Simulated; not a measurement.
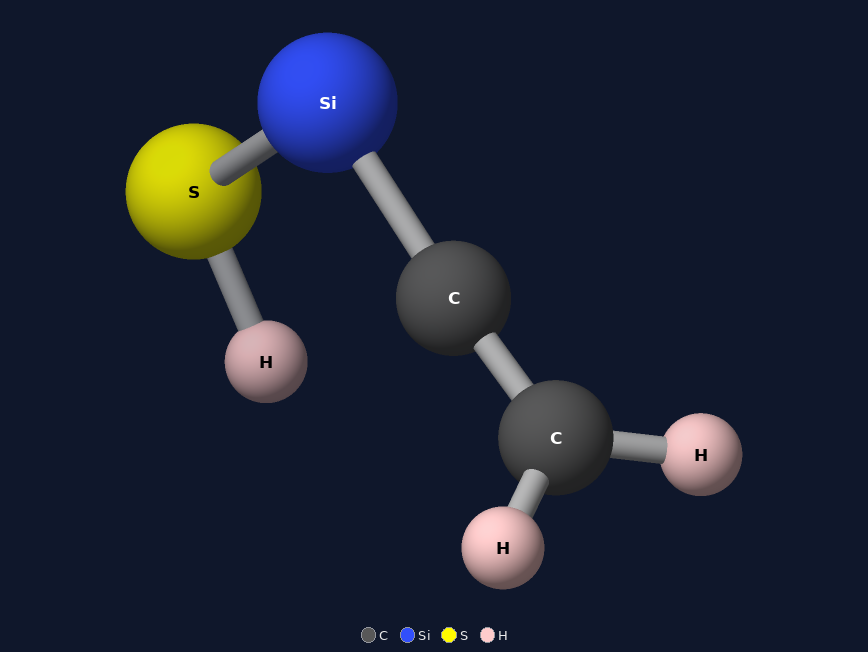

The species has charge −1 and is a spin singlet. The computed structure is the end point of a PBE0-D4/def2-TZVPD optimisation. No frequency run is at hand to confirm it as a minimum.

What does the picture show?

Formula C₂H₃SSi⁻. The point group is Cs. Coordination: 1 C trigonal planar; 1 C linear; 1 Si bent; 1 S bent.

Run time: the PBE0-D4/def2-TZVPD run behind this (7 atoms in its input) took 48 s of wall time on 2 threads of Arm Neoverse V1. The host was shared with other jobs. The program was a development build.
